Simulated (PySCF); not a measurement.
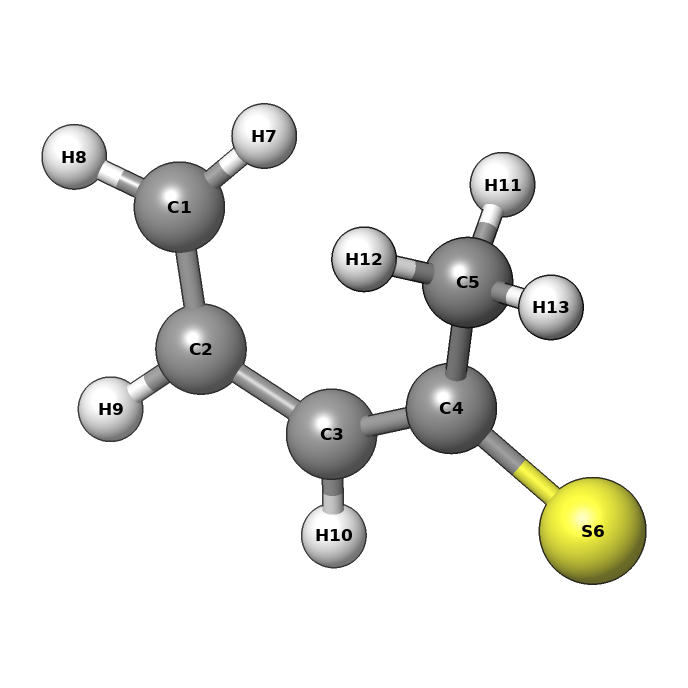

State: neutral, doublet. The geometry was computed by an optimisation with GFN2-xTB. No frequency run is at hand to confirm it as a minimum. Level of theory: UKS B3LYP, pcH-1 on C H S, non-relativistic (PySCF 2.14.0).

Give the isotropic hyperfine couplings (Fermi-contact term alone) of C1, C2, C3, C4, C5, S6, H7, H8, H9, H10, H11, H12, H13.

```
atom  isotope  a_iso (MHz)
  C1      13C         28.5
  C2      13C        −29.4
  C3      13C         36.8
  C4      13C        −31.5
  C5      13C          2.1
  S6      33S         11.8
  H7       1H        −20.0
  H8       1H        −20.6
  H9       1H         14.4
 H10       1H        −28.6
 H11       1H        −17.9
 H12       1H         −9.5
 H13       1H         −2.7
```

The run warned: orbitally degenerate or nearly so: second-order g, spin-orbit hyperfine and D do not apply.

Run time: the PySCF run behind this (13 atoms in its input) took 39 s of wall time on one thread of Arm Neoverse V2, with a peak memory of 0.9 GiB. The host was shared, so the time is rough.
